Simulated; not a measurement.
## Energy and gradient calculation of AlNH₃SCl

The run: energy and gradient calculation of AlNH₃SCl. Method and program: HF/LANL2DZ, RHF, core potentials LANL2DZ.

A bond length was changed on purpose from its optimised value. Figures and captions count atoms from 1; the log counts them from 0 in places.

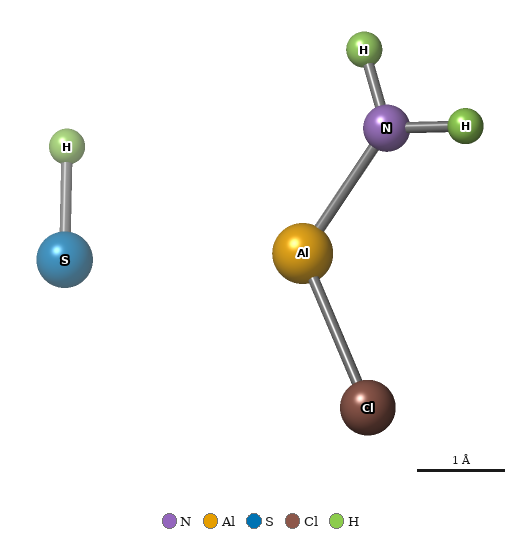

*The input geometry (ball-and-stick view, seen at a tilt). Sticks mark near contacts.*

Bond lengths as drawn: Al–Cl 2.09 Å, Al–N 1.75 Å, H–N 1.01 Å and H–S 1.34 Å.

The input:
```yaml
basis:
  gaussian:
    orbitals: LANL2DZ.json
crystal:
  periodic: [false, false, false]
  atoms:
    - symbol: N
      position_ang: [-1.371801, 1.407382, -0.027332]
    - symbol: Al
      position_ang: [-0.963201, -0.242918, -0.458332]
    - symbol: S
      position_ang: [1.742400, -1.506400, 0.120700]
    - symbol: Cl
      position_ang: [-2.395201, -1.422318, -1.421032]
    - symbol: H
      position_ang: [-0.765101, 2.062482, 0.436268]
    - symbol: H
      position_ang: [-2.267401, 1.825782, -0.219232]
    - symbol: H
      position_ang: [2.216500, -0.387100, 0.696300]
hamiltonian:
  xc: hf
output: {forces: true}
```

Run as:
```bash
dft run job.yaml --threads 1 --pin off --max-ram 2610MiB --events-out events.jsonl --progress --plain --runs-dir runs
```

The program's output:
```
Functional definition: HF
  name "HF"
  exchange = exact_x
  correlation = 0
562 factors; integrals over basis functions are off by at most 6.9e-4 eV
mean field evaluation 1: about -2249.2767 eV, gradient 3.1e1 eV
mean field evaluation 2: about -2249.2703 eV, gradient 3.1e1 eV
mean field evaluation 4: about -2252.1077 eV, gradient 2.5e0 eV
mean field evaluation 8: about -2252.1327 eV, gradient 5.9e-4 eV
mean field -2252.13265867 eV, -82.7643486559 hartree, gradient 1.5e-5 eV, S^2 0.000000; 0 other end points of the search recorded, 0 dependent functions left out
the calculation of the forces begins
reference -2252.13265867 eV, -82.7643486559 hartree; 13, 13 occupied and 26, 26 virtual orbitals, 562 factors
Total energy: -2252.13265867 eV, -82.7643486559 hartree
Atom 0 at    -1.371801     1.407382    -0.027332 Å, force     0.104141     0.512165     0.221671 eV/Å
Atom 1 at    -0.963201    -0.242918    -0.458332 Å, force     3.116956    -0.404520     1.040596 eV/Å
Atom 2 at     1.742400    -1.506400     0.120700 Å, force    -2.693208     0.898800    -0.703275 eV/Å
Atom 3 at    -2.395201    -1.422318    -1.421032 Å, force    -0.885068    -0.920455    -0.663193 eV/Å
Atom 4 at    -0.765101     2.062482     0.436268 Å, force    -0.136060    -0.258380    -0.143861 eV/Å
Atom 5 at    -2.267401     1.825782    -0.219232 Å, force     0.244524    -0.164426     0.034610 eV/Å
Atom 6 at     2.216500    -0.387100     0.696300 Å, force     0.248715     0.336816     0.213451 eV/Å
Dipole moment:    -0.382226     1.058942     0.230523 e Å
```

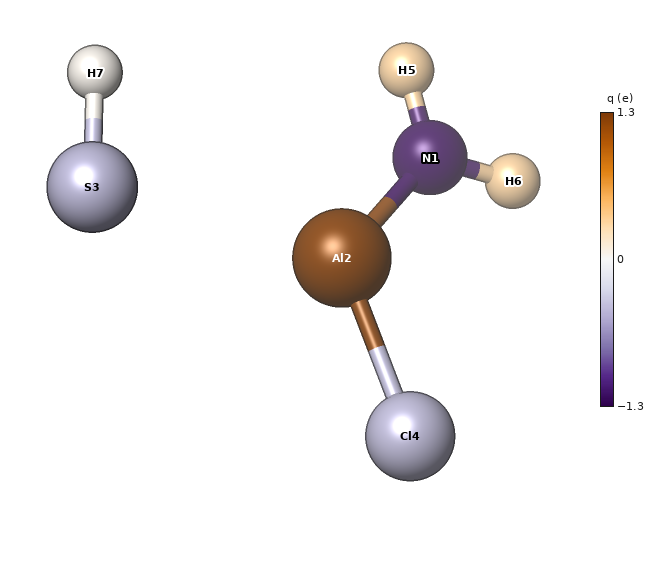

*Mulliken charges, as the colour of each atom (ball-and-stick view, seen at a tilt; atoms are numbered from 1 in the order of the input).*

By element: N −1.27, Al +1.27, S −0.41, Cl −0.42 and H +0.04 to +0.40 e.

Key numbers:

| quantity | value |
| --- | --- |
| outcome | converged |
| total energy | −82.764349 hartree |
| basis functions | 39 |
| largest force | 3.311 eV/Å |
| SCF solution under orbital rotations | stable |
| dipole moment | 5.52 D |
| hardware | 1 thread of AMD EPYC (Zen 3), 128 GiB of memory available, shared host |
| peak memory | 0.087 GiB |

Cost: the run behind this (7 atoms in its input) needed 0.46 s on one thread of AMD EPYC 7R43 (Zen 3). The machine was shared with other jobs. The program was a development build.
